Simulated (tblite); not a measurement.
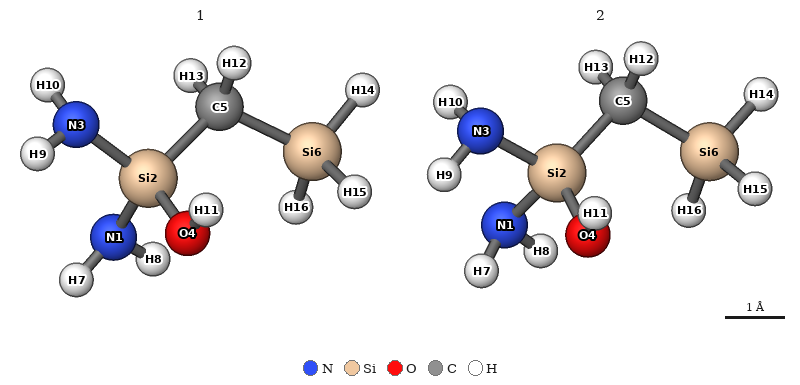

Two geometries of CH10N2OSi2, drawn at one scale. One is the start of a relaxation, the other its converged end. The picture is a ball-and-stick view, seen at a tilt.

These are results of GFN2-xTB geometry optimisation, gas phase (tblite), not measurements. 

### Which of the two is the end point?

Structure 1 is the relaxed one. The largest move after the best rigid fit is that of H9, 0.51 Å. By element the largest moves are H 0.51 Å, N 0.30 Å, Si 0.18 Å, C 0.12 Å, O 0.10 Å. Among the contacts that change: Si2–C5 1.821 → 1.896 Å, N1–Si2 1.666 → 1.730 Å, Si2–N3 1.686 → 1.734 Å, C5–Si6 1.844 → 1.890 Å. Among the angles between lasting bonds that change: N1–Si2–N3 95.9° → 113.4°, Si2–N1–H7 107.0° → 116.9°, N1–Si2–C5 117.4° → 108.0°. Over 71 geometry steps the energy falls by 0.889 eV.

Time and hardware: the GFN2-xTB geometry optimisation behind this (16 atoms in its input) took 0.35 s of wall time on one thread of Arm Neoverse V2, with a peak memory of 0.18 GiB. The host was shared, so the time is rough.
